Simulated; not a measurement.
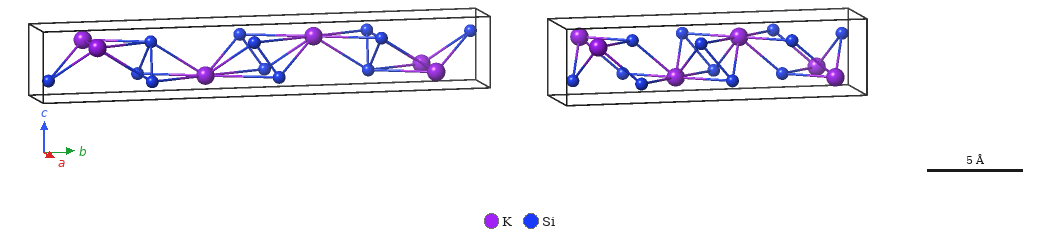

Two geometries of crystalline KSi₂ (built on the ZrSi2 type) (coarse preliminary run), drawn at one scale. One is the start of a relaxation, the other its converged end. The picture is a ball-and-stick view of the conventional cell (2 times the calculation's cell), seen slightly off an axis. Lengths and directions refer to the drawn axes.

Level of theory: DFT PBE, scalar-relativistic, plane waves, PAW. (plane-wave cutoff 420 eV; k-point mesh 4 × 4 × 4; occupations gaussian; smearing width 0.1 eV; no spin polarisation; cell and atoms relaxed; force threshold 0.04 eV/Å; at most 70 steps)

Q: Which of the two is the end point?

A: The left one is the relaxed one. Case: ZrSi2 type (Cmcm, No. 63). The largest moves relative to the cell, 0.59 Å, are those of Si atoms. By element the largest moves are Si 0.59 Å, K 0.38 Å. Cell: a 4.099 → 3.196 Å (−22.0 %), b 16.297 → 24.235 Å (+48.7 %), c 4.061 → 3.792 Å (−6.6 %). Volume +8.2 %. Near-neighbour distances that change, for instance: K–K 4.099 → 3.196 Å, K–Si 3.286 → 3.940 Å, K–Si 3.128 → 3.655 Å, K–Si 3.106 → 3.522 Å. Among the angles between lasting bonds that change: K–Si–K 146.5° → 95.3°, K–Si–K 85.7° → 56.9°, K–Si–K 81.7° → 65.1°. The space group stays Cmcm (No. 63). After 15 accepted moves (20 points after the start) the energy has fallen by 667 meV per atom. The largest force component goes from 1.8 to 0.016 eV/Å. Pressure: 4.71 GPa at the start and 0.09 GPa at the end. The line search rejected the trial steps at points 10, 12, 18 of the run, counted from 0. At 2 points the geometry stayed and the basis and grid were re-selected for the new cell (energy shift of 31.8 meV per atom at most each time).

Limits of the set-up: the k-point mesh may be coarse for a cell with partly filled bands.

The PBE cell relaxation behind this (6 atoms in its input) needed 1.7 min on one thread of Arm Neoverse V1, with a peak memory of 0.39 GiB. The command was `dft run input.yaml --threads 1 --pin off --max-ram 2560MiB --backend cpu --events-out ev --progress --plain --runs-dir out`. The host was shared with other jobs. The program was a development build.
